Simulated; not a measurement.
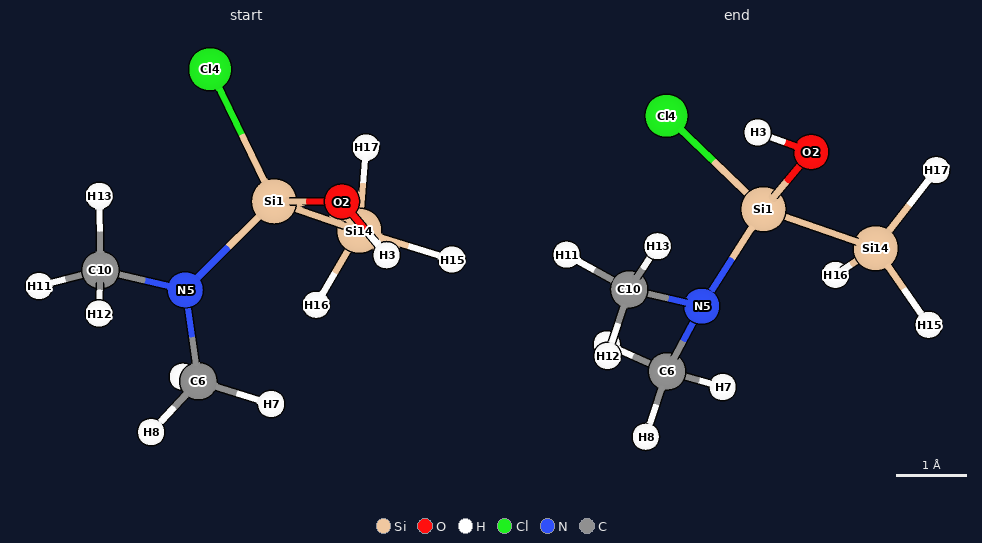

The structure of C₂H₁₀ClNOSi₂ before (left) and after (right) a relaxation, at one scale.

Style: ball-and-stick. Shown at a tilt.

The run prepares the start of a later molecular dynamics calculation, from a guessed geometry.

All numbers below come from RKS PBE0/STO-3G.

Input file:
```yaml
crystal:
  periodic: [false, false, false]
  atoms:
    - { symbol: Si, position_ang: [0.0, 0.0, 0.0] }
    - { symbol: O, position_ang: [0.0, 0.0, 1.68] }
    - { symbol: H, position_ang: [-0.9095, -0.2814, 2.0171] }
    - { symbol: Cl, position_ang: [2.0086, 0.0, -0.7093] }
    - { symbol: "N", position_ang: [-0.8572, 1.4851, -0.6061] }
    - { symbol: C, position_ang: [-2.2719, 1.4087, -0.9981] }
    - { symbol: H, position_ang: [-2.8245, 0.7784, -0.2704] }
    - { symbol: H, position_ang: [-2.7088, 2.429, -1.0098] }
    - { symbol: H, position_ang: [-2.3521, 0.9607, -2.0106] }
    - { symbol: C, position_ang: [-0.1354, 2.762, -0.7039] }
    - { symbol: H, position_ang: [-0.2436, 3.1711, -1.73] }
    - { symbol: H, position_ang: [-0.5567, 3.4827, 0.0276] }
    - { symbol: H, position_ang: [0.9399, 2.5975, -0.4831] }
    - { symbol: Si, position_ang: [-1.0456, -1.8115, -0.7393] }
    - { symbol: H, position_ang: [-1.7029, -2.4846, 0.3772] }
    - { symbol: H, position_ang: [-2.0454, -1.4265, -1.7311] }
    - { symbol: H, position_ang: [-0.0777, -2.7173, -1.3511] }
basis:
  gaussian: { orbitals: STO-3G }
hamiltonian:
  xc: pbe0
relax:
  f_tol: 0.02
  max_steps: 40
```

Run as
```bash
dft run input.yaml --threads 1 --pin off --max-ram 2048MiB --backend cpu --events-out ev --progress --plain --runs-dir out
```

**What changed between the two?**

The energy falls by 0.775 eV in 29 accepted moves (32 points after the start). Largest force component: 2.1 eV/Å at the start, 0.019 eV/Å at the end. The line search rejected the trial steps at points 15, 20, 28 of the run, counted from 0. The atom that moves furthest after the best rigid fit is H3 (2.50 Å). Largest moves by element: H 2.50 Å, Cl 1.27 Å, O 0.84 Å, C 0.74 Å, N 0.46 Å, Si 0.45 Å. Near-neighbour distances that change, for instance: Si1–N5 1.819 → 1.758 Å, Si1–Si14 2.218 → 2.258 Å, N5–C10 1.470 → 1.488 Å, Si1–Cl4 2.130 → 2.147 Å. Bond angles that change, for instance: C6–N5–C10 120.0° → 110.4°, N5–C10–H11 109.5° → 113.5°, Si1–O2–H3 109.5° → 105.9°. Among other motions, groups turn about Si1–O2 by about 140°, Si1–Si14 by about 65°.

Limits of the set-up: STO-3G is a minimal basis, so the numbers are rough.

Run time: the PBE0/STO-3G relaxation behind this (17 atoms in its input) took 3.3 min on one thread of Arm Neoverse V2, with a peak memory of 0.19 GiB. The host was shared with other jobs. The program was a development build.
